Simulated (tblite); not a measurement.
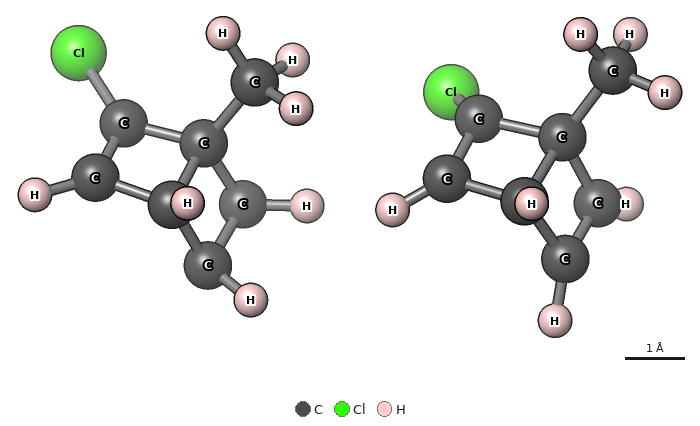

Two geometries of C₇H₇Cl (charge −1, multiplicity 2), drawn at one scale. One is the start of a relaxation, the other its converged end. The picture is a ball-and-stick view, seen face on.

These are results of GFN2-xTB geometry optimisation, gas phase in tblite 0.8.0, not measurements. 

### Which one is relaxed?

The right one is the relaxed one. Over 87 geometry steps the energy falls by 195.7 kJ/mol. An H atom moves most after the best rigid fit: 0.99 Å. Largest moves by element: H 0.99 Å, Cl 0.97 Å, C 0.31 Å. Near-neighbour distances that change, for instance: C–C 1.488 → 1.362 Å, C–C 1.472 → 1.571 Å, C–Cl 1.759 → 1.842 Å, C–C 1.447 → 1.526 Å. Bond angles that change, for instance: C–C–H 111.4° → 133.9°, C–C–H 114.2° → 133.2°, C–C–H 111.7° → 129.9°. Among other motions, torsion angles change about C–C by about 25°.

Timing: the GFN2-xTB geometry optimisation behind this (15 atoms in its input) needed 0.68 s of wall time on one thread of Arm Neoverse V1, with a peak memory of 0.17 GiB. The host was shared with other jobs.
